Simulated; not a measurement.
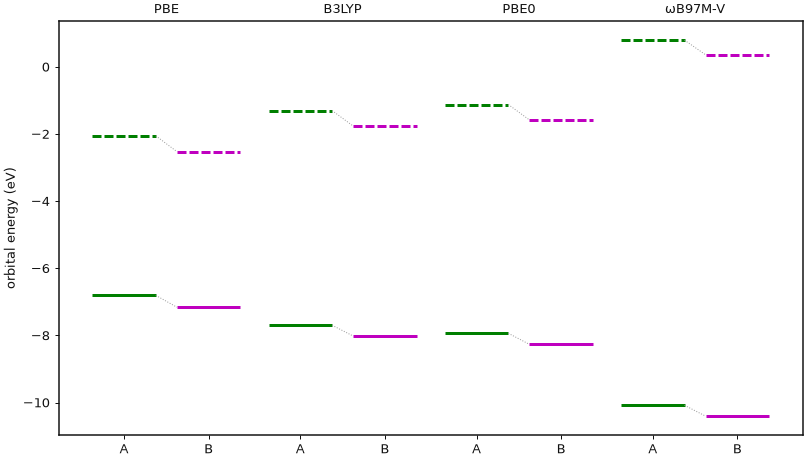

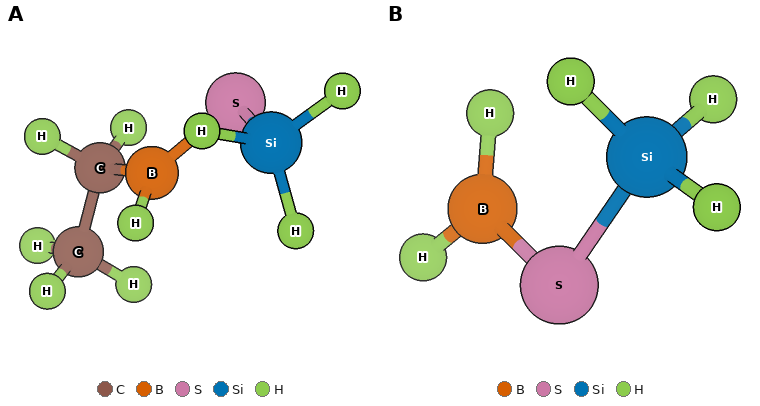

One change: A, C₂H₉BSSi (SMILES CCBS[SiH3]), becomes B, BSiH₅S (SMILES BS[SiH3]). C₂H₅ on B is replaced by H. HOMO (solid) and LUMO (dashed) computed in def2-TZVPP at PBE0-D4/def2-TZVP geometries, both minima by their frequencies, gas phase. Empty levels above zero depend strongly on the basis.

What does the change do to HOMO and LUMO?

PBE: the HOMO falls by 0.35 eV, the LUMO falls by 0.47 eV, and the separation goes from 4.75 to 4.63 eV. B3LYP: the HOMO falls by 0.32 eV, the LUMO falls by 0.46 eV, and the separation goes from 6.39 to 6.26 eV. PBE0: the HOMO falls by 0.33 eV, the LUMO falls by 0.46 eV, and the separation goes from 6.81 to 6.69 eV. ωB97M-V: the HOMO falls by 0.33 eV, the LUMO falls by 0.44 eV, and the separation goes from 10.88 to 10.76 eV.

Do the functionals agree on the effect?

They agree on the direction for both levels; the HOMO shift lies between −0.35 and −0.32 eV and the LUMO shift between −0.47 and −0.44 eV, while the separations themselves differ by up to 6.1 eV between functionals.

Note: one conformer of each flexible molecule.
